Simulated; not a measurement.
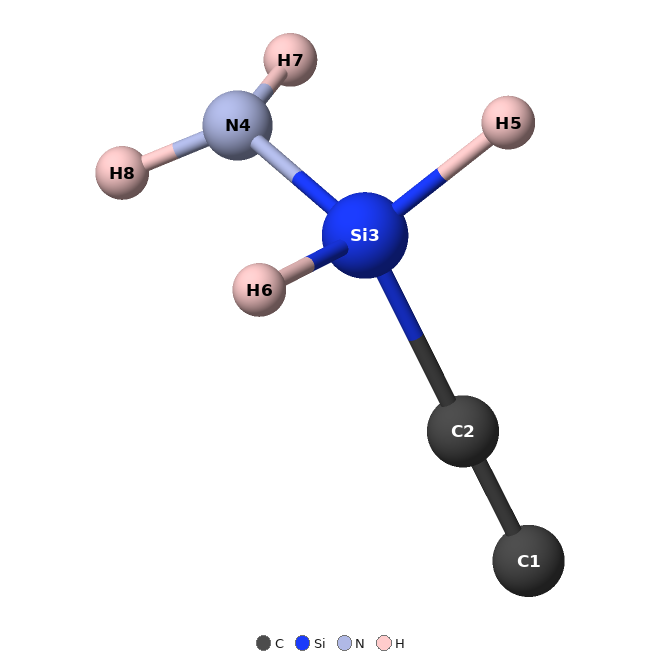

The species is neutral and a spin doublet. Sticks follow a distance rule. Harmonic vibrations computed with UKS PBE0-D4/def2-TZVP at a stationary point of the same level.

### Minimum or transition state?

A minimum: no imaginary frequency, and the lowest mode lies at 128 cm⁻¹.

### How many vibrational modes are there, and where do they lie?

18 modes: 128, 153, 218, 298, 422, 536, 610, 752, 865, 891, 913, 928, 1585, 2141, 2250, 2255, 3603, 3696 cm⁻¹.

Cost: the PBE0-D4/def2-TZVP vibrational analysis behind this (8 atoms in its input) took 2 min on 2 threads of AMD EPYC 7R13. The host was shared with other jobs. The program was a development build.
